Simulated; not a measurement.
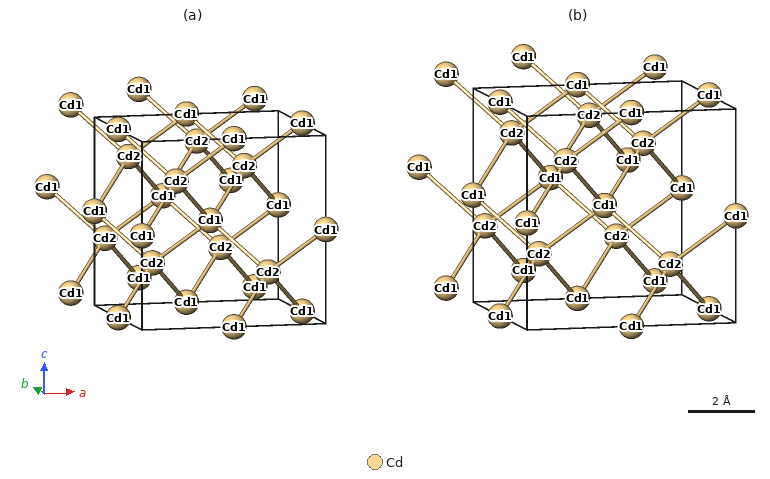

The structure of solid Cd (built on the diamond_227 type) (coarse preliminary run) before (left) and after (right) a relaxation, at one scale.

A ball-and-stick model of the conventional cell (4 times the calculation's cell), repeated 1 × 2 × 1 with one cell outlined, seen slightly off an axis. Lengths and directions refer to the drawn axes.

Case: diamond type (Fd-3m, No. 227).

Computed with DFT r2SCAN, scalar-relativistic, plane waves, PAW. Settings: plane-wave cutoff 500 eV; k-point mesh 6 × 6 × 6; occupations gaussian; smearing width 0.1 eV; no spin polarisation; cell and atoms relaxed; force threshold 0.04 eV/Å; at most 70 steps.

Question: Summarise the run.

Answer: After 3 accepted moves (4 points after the start) the energy has fallen by 419 meV per atom. All forces vanish by symmetry, so only the cell relaxes. Pressure: 18.65 GPa at the start and −0.35 GPa at the end. At 1 point the geometry stayed and the basis and grid were re-selected for the new cell (energy shift of 8.7 meV per atom at most each time). No atom moves by more than 0.005 Å relative to the cell. The volume changes by +46.6 %, with a = b = c 5.823 → 6.615 Å (+13.6 %). Among the contacts that change: Cd1–Cd2 2.522 → 2.864 Å. The space group stays Fd-3m (No. 227). The run took roughly 24 core-seconds on a shared host.
